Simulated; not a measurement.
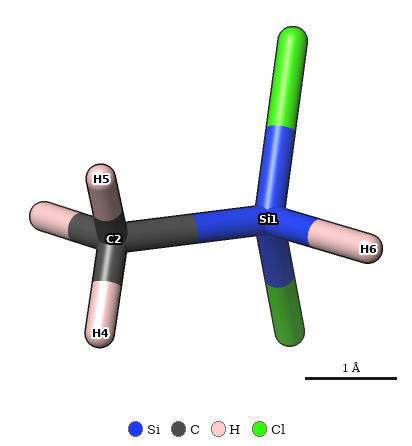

Fig. 1: The input geometry (stick view, seen at a tilt; atoms are numbered from 1 in the order of the input). Bond lengths as drawn: Cl–Si 2.06 Å, C–H 1.09 to 1.10 Å, C–Si 1.86 Å and H–Si 1.48 Å.

## CH4Cl2Si: nudged elastic band

The run: nudged elastic band of CH4Cl2Si. Method and program: RKS PBE0-D4/6-31G*.

One setting was made poor on purpose. It belongs to a series of runs on one base structure; here: band between the two ends. Figures and captions count atoms from 1; the log counts them from 0 in places.

The program's output
```
Engine: dft, aarch64-unknown-linux-gnu
Functional definition: PBE0
  parameter a = 0.25
  parameter kappa = 0.804
  parameter beta = 0.06672455060314922
  exchange = (1 - a)*pbe_x(kappa = kappa, mu = beta*pi^2/3) + a*exact_x
  correlation = pbe_c(beta = beta)
852 factors; integrals over basis functions are off by at most 5.3e-4 eV
mean field evaluation 1: about -34010.8100 eV, gradient 3.7e1 eV
mean field evaluation 2: about -34010.2383 eV, gradient 3.8e1 eV
mean field evaluation 4: about -34014.0014 eV, gradient 8.7e-1 eV
mean field evaluation 8: about -34014.0216 eV, gradient 7.7e-3 eV
mean field -34014.02158409 eV, -1249.9922376834 hartree, gradient 2.9e-5 eV, S^2 0.000000; 0 other end points of the search recorded, 0 dependent functions left out
the calculation of the forces begins
reference -34014.02160577 eV, -1249.9922384802 hartree; 29, 29 occupied and 51, 51 virtual orbitals, 852 factors
852 factors; integrals over basis functions are off by at most 4.2e-4 eV
mean field evaluation 16: about -34012.4891 eV, gradient 3.0e0 eV
mean field -34012.53143673 eV, -1249.9374757780 hartree, gradient 3.5e-5 eV, S^2 0.000000; 0 other end points of the search recorded, 0 dependent functions left out
[... from here on the field's lines of each further geometry are left out, up to the last ...]
NEB iter   1: max|band force component| = 4.120e0 eV/Å  barrier→ = 5.6486 eV  barrier← = 4.1423 eV  Δτ_max = 0.1934 Å  (123 SCF iters)
NEB iter   2: max|band force component| = 2.261e0 eV/Å  barrier→ = 4.0970 eV  barrier← = 2.5907 eV  Δτ_max = 0.1908 Å  (83 SCF iters)
NEB iter   3: max|band force component| = 1.020e0 eV/Å  barrier→ = 3.7128 eV  barrier← = 2.2065 eV  Δτ_max = 0.0907 Å  (82 SCF iters)
NEB iter   4: max|band force component| = 4.203e-1 eV/Å  barrier→ = 3.7008 eV  barrier← = 2.1945 eV  Δτ_max = 0.1838 Å  (83 SCF iters)
NEB iter   5: max|band force component| = 7.330e-1 eV/Å  barrier→ = 3.6204 eV  barrier← = 2.1141 eV  Δτ_max = 0.0901 Å  (81 SCF iters)
NEB iter   6: max|band force component| = 4.267e-1 eV/Å  barrier→ = 3.5932 eV  barrier← = 2.0869 eV  Δτ_max = 0.0904 Å  (82 SCF iters)
NEB iter   7: max|band force component| = 2.926e-1 eV/Å  barrier→ = 3.5578 eV  barrier← = 2.0515 eV  Δτ_max = 0.0916 Å  (84 SCF iters)
NEB iter   8: max|band force component| = 3.155e-1 eV/Å  barrier→ = 3.4455 eV  barrier← = 1.9392 eV  Δτ_max = 0.0924 Å  (81 SCF iters)
NEB iter   9: max|band force component| = 3.726e-1 eV/Å  barrier→ = 3.2833 eV  barrier← = 1.7770 eV  Δτ_max = 0.0921 Å  (81 SCF iters)
NEB iter  10: max|band force component| = 5.859e-1 eV/Å  barrier→ = 3.0402 eV  barrier← = 1.5339 eV  Δτ_max = 0.0453 Å  (80 SCF iters)
NEB iter  11: max|band force component| = 5.581e-1 eV/Å  barrier→ = 2.8285 eV  barrier← = 1.3222 eV  Δτ_max = 0.0455 Å  (81 SCF iters)
NEB iter  12: max|band force component| = 3.712e-1 eV/Å  barrier→ = 2.6785 eV  barrier← = 1.1722 eV  Δτ_max = 0.0849 Å  (82 SCF iters)
NEB iter  13: max|band force component| = 2.746e-1 eV/Å  barrier→ = 2.3811 eV  barrier← = 0.8748 eV  Δτ_max = 0.0897 Å  (83 SCF iters)
NEB iter  14: max|band force component| = 2.875e-1 eV/Å  barrier→ = 2.2448 eV  barrier← = 0.7385 eV  Δτ_max = 0.0403 Å  (82 SCF iters)
NEB iter  15: max|band force component| = 1.798e-1 eV/Å  barrier→ = 2.1964 eV  barrier← = 0.6901 eV  Δτ_max = 0.0450 Å  (79 SCF iters)
NEB iter  16: max|band force component| = 1.839e-1 eV/Å  barrier→ = 2.1549 eV  barrier← = 0.6486 eV  Δτ_max = 0.0895 Å  (78 SCF iters)
NEB iter  17: max|band force component| = 1.383e-1 eV/Å  barrier→ = 2.0889 eV  barrier← = 0.5826 eV  Δτ_max = 0.0781 Å  (81 SCF iters)
NEB iter  18: max|band force component| = 7.080e-2 eV/Å  barrier→ = 2.0861 eV  barrier← = 0.5798 eV  Δτ_max = 0.0384 Å  (77 SCF iters)
NEB iter  19: max|band force component| = 5.598e-2 eV/Å  barrier→ = 2.1032 eV  barrier← = 0.5969 eV  Δτ_max = 0.0152 Å  (76 SCF iters)
the calculation of the forces begins
reference -34012.51194813 eV, -1249.9367595851 hartree; 29, 29 occupied and 51, 51 virtual orbitals, 852 factors
852 factors; integrals over basis functions are off by at most 5.9e-4 eV
mean field evaluation 512: about -34011.8928 eV, gradient 9.3e-4 eV
mean field -34011.89283311 eV, -1249.9140075277 hartree, gradient 1.2e-5 eV, S^2 0.000000; 1 other end points of the search recorded, 0 dependent functions left out
the calculation of the forces begins
reference -34011.89285501 eV, -1249.9140083328 hartree; 29, 29 occupied and 51, 51 virtual orbitals, 852 factors
NEB iter  20: max|band force component| = 2.347e-2 eV/Å  barrier→ = 2.1279 eV  barrier← = 0.6216 eV  Δτ_max = 0.0000 Å  (143 SCF iters)
```

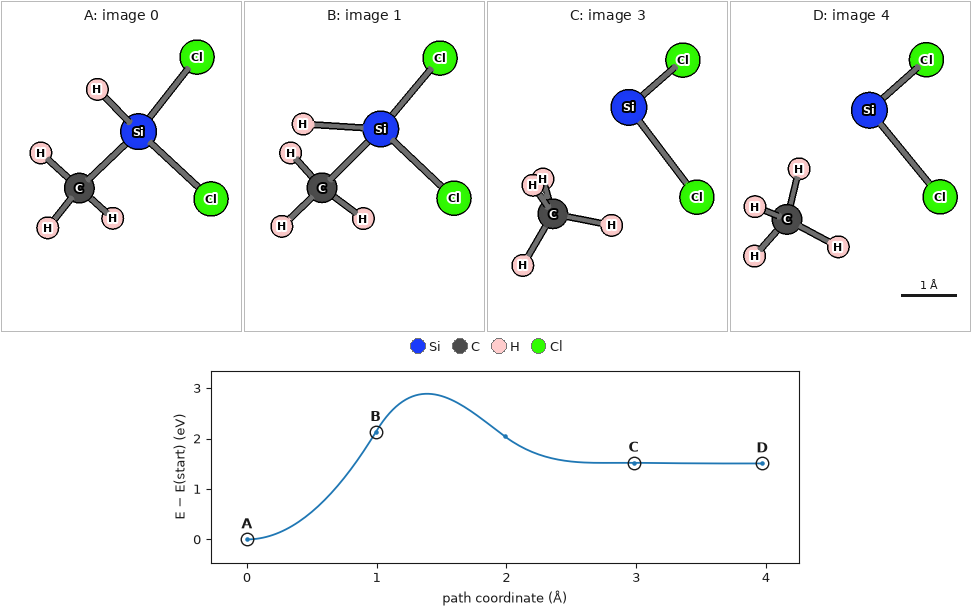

Fig. 2: Images of the last band (counted from 0; ball-and-stick, seen at a tilt) above the energy along the path; the line is a cubic interpolation that uses the forces. The highest image is number 1, 2.128 eV above the start and 0.622 eV above the end; the end lies 1.506 eV above the start. The path is 3.97 Å long. The band converged in 20 iterations.

```
Total energy: -34012.06960749 eV, -1249.9205038664 hartree
Atom 0 at     0.310027    -0.002192    -0.166975 Å, force     0.371704    -0.047027     2.974260 eV/Å
Atom 1 at     0.924938     0.000417     1.683277 Å, force    -1.097027    -0.062523     0.194331 eV/Å
Atom 2 at     0.017224    -0.195159     2.219446 Å, force    -0.435595    -0.012098     1.388683 eV/Å
Atom 3 at     1.683597    -0.759218     1.960151 Å, force    -0.434397     0.080826    -0.513019 eV/Å
Atom 4 at     1.347654     0.978816     1.971332 Å, force    -0.331326    -0.123875    -0.219787 eV/Å
Atom 5 at     1.749229     0.028913    -0.066858 Å, force     1.193793     0.100425    -3.074436 eV/Å
Atom 6 at    -0.921056     1.631210    -0.344454 Å, force     0.340542    -0.010803    -0.397164 eV/Å
Atom 7 at    -0.840013    -1.682787    -0.440019 Å, force     0.392307     0.075074    -0.352869 eV/Å
Dipole moment:     0.280675     0.005097     0.041386 e Å
this run last wrote the band of iteration 20 to [file]
```

The last band as extended XYZ (Å, eV, eV/Å)
```
8
Properties=species:S:1:pos:R:3:forces:R:3 image=0 energy=-34014.19744
Si    0.4128    0.0176    0.0331   -0.0055  -0.0007   0.0092
C     0.8478   -0.0093    1.8388    0.0039   0.0000   0.0005
H    -0.0539   -0.0992    2.4523   -0.0048   0.0004  -0.0008
H     1.5027   -0.8588    2.0600    0.0010  -0.0048  -0.0007
H     1.3666    0.9134    2.1195    0.0014   0.0045  -0.0006
H     1.5832    0.1285   -0.8654    0.0046   0.0010  -0.0049
Cl   -0.8116    1.6274   -0.3579   -0.0007   0.0017  -0.0012
Cl   -0.5759   -1.7196   -0.4645    0.0001  -0.0021  -0.0015
8
Properties=species:S:1:pos:R:3:forces:R:3 image=1 energy=-34012.06959
Si    0.3100   -0.0022   -0.1670    0.3717  -0.0470   2.9743
C     0.9249    0.0004    1.6833   -1.0970  -0.0625   0.1943
H     0.0172   -0.1952    2.2194   -0.4356  -0.0121   1.3887
H     1.6836   -0.7592    1.9602   -0.4344   0.0808  -0.5130
H     1.3477    0.9788    1.9713   -0.3313  -0.1239  -0.2198
H     1.7492    0.0289   -0.0669    1.1938   0.1004  -3.0744
Cl   -0.9211    1.6312   -0.3445    0.3405  -0.0108  -0.3972
Cl   -0.8400   -1.6828   -0.4400    0.3923   0.0751  -0.3529
8
Properties=species:S:1:pos:R:3:forces:R:3 image=2 energy=-34012.15159
Si    0.2676   -0.0054   -0.7794   -0.1536   0.0128  -1.4998
C     1.1319    0.0206    1.6648    0.5649   0.0088  -0.0711
H     0.0845   -0.1814    1.9343    0.2295   0.0155  -0.6906
H     1.7452   -0.7668    2.0973    0.1907  -0.0378   0.2595
H     1.3939    1.0124    2.0291    0.1681   0.0614   0.1178
H     1.5027    0.0112    0.5549   -0.6577  -0.0256   1.5099
Cl   -0.9686    1.6218   -0.3044   -0.1642   0.0116   0.1954
Cl   -0.8856   -1.7124   -0.3807   -0.1778  -0.0466   0.1788
8
Properties=species:S:1:pos:R:3:forces:R:3 image=3 energy=-34012.67752
Si   -0.0716    0.0553   -1.2548   -0.0126   0.0015  -0.0220
C     1.3349   -0.0069    1.8299    0.0031   0.0006   0.0212
H     0.2895   -0.3189    1.8876    0.0102  -0.0037  -0.0048
H     1.9440   -0.6694    2.4487    0.0113   0.0051   0.0144
H     1.4282    1.0246    2.1756    0.0037   0.0015   0.0037
H     1.7004   -0.0706    0.7973    0.0125  -0.0066   0.0089
Cl   -1.1881    1.6116   -0.4131   -0.0120  -0.0007  -0.0084
Cl   -1.1656   -1.6257   -0.6553   -0.0163   0.0023  -0.0131
8
Properties=species:S:1:pos:R:3:forces:R:3 image=4 energy=-34012.69114
Si   -0.1649    0.1920   -1.2337    0.0115  -0.0019  -0.0070
C     1.4090   -0.0967    1.8388    0.0096   0.0085   0.0127
H     0.5070   -0.7125    1.8941    0.0147   0.0065   0.0012
H     2.0257   -0.2845    2.7226   -0.0235   0.0065  -0.0233
H     1.1346    0.9615    1.8087    0.0069  -0.0278   0.0013
H     1.9881   -0.3587    0.9472   -0.0063   0.0046   0.0081
Cl   -1.2660    1.7586   -0.3928   -0.0071   0.0069   0.0032
Cl   -1.3620   -1.4598   -0.7691   -0.0057  -0.0033   0.0037
```

This output came from the following input.

Input
```yaml
crystal:
  periodic: [false, false, false]
  atoms:
    - { symbol: Si, position_ang: [0.41283, 0.01765, 0.033108] }
    - { symbol: C, position_ang: [0.847783, -0.009335, 1.83877] }
    - { symbol: H, position_ang: [-0.053928, -0.099201, 2.452339] }
    - { symbol: H, position_ang: [1.502657, -0.858788, 2.060049] }
    - { symbol: H, position_ang: [1.366603, 0.913361, 2.119509] }
    - { symbol: H, position_ang: [1.583163, 0.12855, -0.865433] }
    - { symbol: Cl, position_ang: [-0.811586, 1.627377, -0.357944] }
    - { symbol: Cl, position_ang: [-0.575922, -1.719614, -0.464499] }
basis:
  gaussian: { orbitals: "6-31G*" }
hamiltonian:
  xc: pbe0
  dispersion: d4
neb:
  order_check: false
  images: 3
  f_tol: 0.03
  max_iterations: 60
  climbing: false
  final_atoms:
    - { symbol: Si, position_ang: [-0.16487333, 0.19197813, -1.23371963] }
    - { symbol: C, position_ang: [1.40904387, -0.09671769, 1.83884238] }
    - { symbol: H, position_ang: [0.50696915, -0.71245319, 1.89408074] }
    - { symbol: H, position_ang: [2.02570006, -0.28450216, 2.72257741] }
    - { symbol: H, position_ang: [1.13458972, 0.96151435, 1.80874846] }
    - { symbol: H, position_ang: [1.98813152, -0.3586717, 0.94721907] }
    - { symbol: Cl, position_ang: [-1.26596004, 1.75862247, -0.39277614] }
    - { symbol: Cl, position_ang: [-1.36200095, -1.45977022, -0.76907328] }
  initial_path:
    images:
      - { positions_ang: [[0.41283, 0.01765, 0.033108], [0.847783, -0.009335, 1.83877], [-0.053928, -0.099201, 2.452339], [1.502657, -0.858788, 2.060049], [1.366603, 0.913361, 2.119509], [1.583163, 0.12855, -0.865433], [-0.811586, 1.627377, -0.357944], [-0.575922, -1.719614, -0.464499]] }
      - { positions_ang: [[0.20924963, 0.01191034, 0.01480165], [1.00092091, -0.00780496, 1.778692], [0.04900279, -0.20847362, 2.26631185], [1.71081919, -0.78950224, 2.07461786], [1.37524188, 0.9623387, 2.10866379], [1.61291819, 0.06615892, -0.29653573], [-0.90194758, 1.68846262, -0.53257025], [-0.78460502, -1.72308975, -0.59808217]] }
      - { positions_ang: [[0.00566926, 0.00617069, -0.0035047], [1.15405882, -0.00627493, 1.71861401], [0.15193359, -0.31774625, 2.0802847], [1.91898138, -0.72021649, 2.08918672], [1.38388077, 1.0113164, 2.09781857], [1.64267338, 0.00376784, 0.27236154], [-0.99230915, 1.74954823, -0.7071965], [-0.99328804, -1.72656551, -0.73166533]] }
      - { positions_ang: [[-0.07960203, 0.09907441, -0.61861216], [1.28155134, -0.05149631, 1.77872819], [0.32945137, -0.51509972, 1.98718272], [1.97234072, -0.50235932, 2.40588206], [1.25923524, 0.98641538, 1.95328352], [1.81540245, -0.17745193, 0.6097903], [-1.1291346, 1.75408535, -0.54998632], [-1.1776445, -1.59316786, -0.75036931]] }
      - { positions_ang: [[-0.16487333, 0.19197813, -1.23371963], [1.40904387, -0.09671769, 1.83884238], [0.50696915, -0.71245319, 1.89408074], [2.02570006, -0.28450216, 2.72257741], [1.13458972, 0.96151435, 1.80874846], [1.98813152, -0.3586717, 0.94721907], [-1.26596004, 1.75862247, -0.39277614], [-1.36200095, -1.45977022, -0.76907328]] }
```

Launch command:
```bash
dft run input.yaml --threads 1 --pin off --max-ram 2048MiB --backend cpu --events-out ev --progress --plain --runs-dir out
```

Results in brief

```csv
quantity,value
outcome,converged
"highest image above the start",2.128 eV
"highest image above the end",0.622 eV
hardware,"1 thread of Arm Neoverse V1, 24 GiB of memory available, shared host"
wall time,4.1 min
peak memory,0.17 GiB
```

Notes

A deliberately poor setting: few images. Whether the highest image is a saddle point, and of what order, was not checked.
